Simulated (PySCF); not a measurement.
# C₇H₁₂OSSi: what the fields show

```
atom    x (Å)    y (Å)    z (Å)
   C  -2.4671   0.8972  -1.5039
   C  -2.1582  -0.1703  -0.7835
  Si  -0.9332  -0.1668   0.6273
   S   0.2425   1.6324   0.8382
   C   1.1466   1.5174  -0.7623
   C   1.6192   0.1056  -0.8515
   C   3.0964  -0.1294  -0.8054
   O   0.8008  -0.8014  -0.8637
   C  -0.5068  -1.6353   1.7305
   C  -1.5593  -0.7091   2.3349
   H  -3.1731   0.8600  -2.3190
   H  -2.0328   1.8639  -1.3033
   H  -2.6289  -1.1162  -1.0115
   H   1.9481   2.2501  -0.7391
   H   0.4300   1.7463  -1.5510
   H   3.5865   0.3982  -1.6213
   H   3.3128  -1.1925  -0.8669
   H   3.4856   0.2690   0.1312
   H   0.4450  -1.6756   2.2387
   H  -0.8456  -2.6147   1.4328
   H  -1.2671  -0.1846   3.2318
   H  -2.5518  -1.1246   2.4164
```

Geometry: GFN2-xTB.

These are results of PBE0/pcSseg-1, SCF density, gas phase, non-relativistic in PySCF 2.14.0, not measurements.

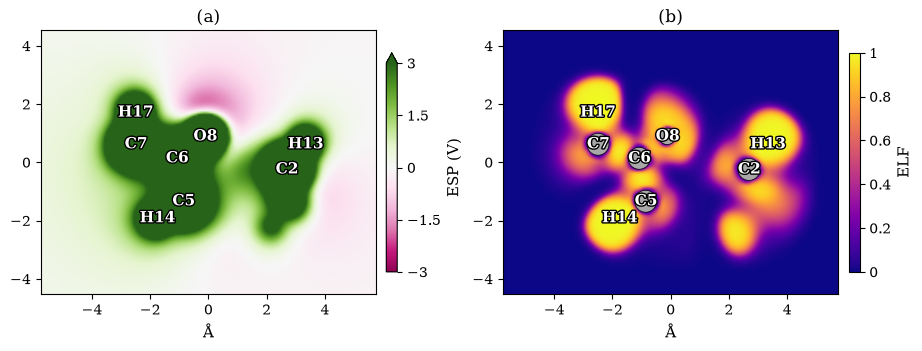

Figure 1. (a) molecular electrostatic potential; (b) electron localisation function on the plane of atoms C6, C5 and H14. Grey discs cover the atomic cores in the ELF map.

### Describe what can be read from this map.

- Atoms in the plane: C, O and H.
- C–O (1.22 Å): the ELF peaks at about 0.85 between the atoms: a multiple bond.
- C–H (1.08 Å): the ELF climbs to about 1 towards the hydrogen, as it does in any bond to H (a covalent bond by its length).
- C–C (1.49 Å): the ELF peaks at about 0.95 between the atoms (a shared electron pair).
- The ELF also peaks beside O8, away from the bonds: lone-pair regions.
- In this plane, outside the dense part of the molecule, the potential is most negative (−1.8 V) near O8.

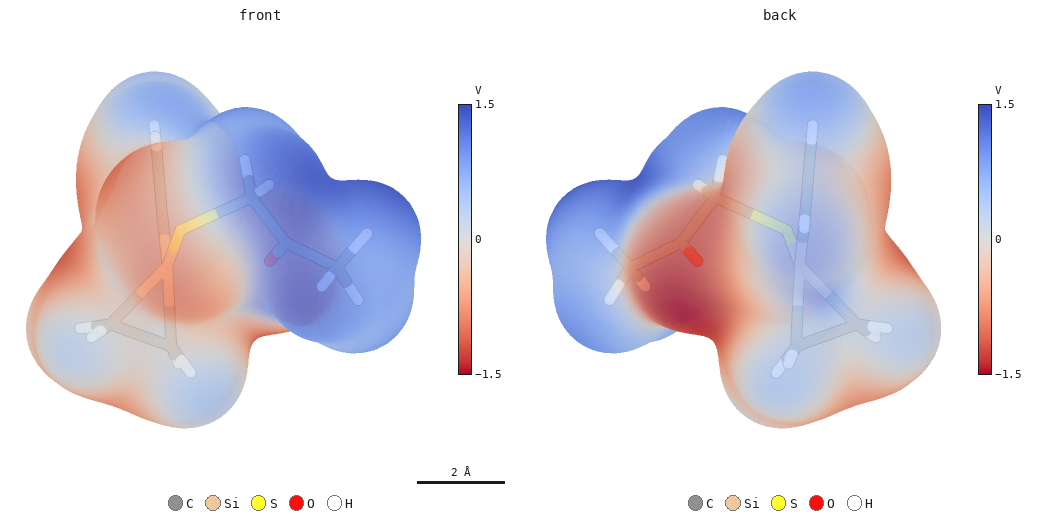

Figure 2. The electrostatic potential painted on the density surface at 0.002 e/bohr³, seen from the front and from behind; red is negative and blue positive.

### Describe the electrostatic potential map.

The most negative region (about −1.4 V) lies over O8, the most positive (about +1.4 V) over C5, C6, H14 and H16. O8 is a likely acceptor of a hydrogen bond.

Timing: the PBE0/pcSseg-1 NMR shielding run behind this (22 atoms in its input) took 3.3 min of wall time on one thread of Intel Xeon at 2.5 GHz, with a peak memory of 1.2 GiB. The host was shared with other jobs.
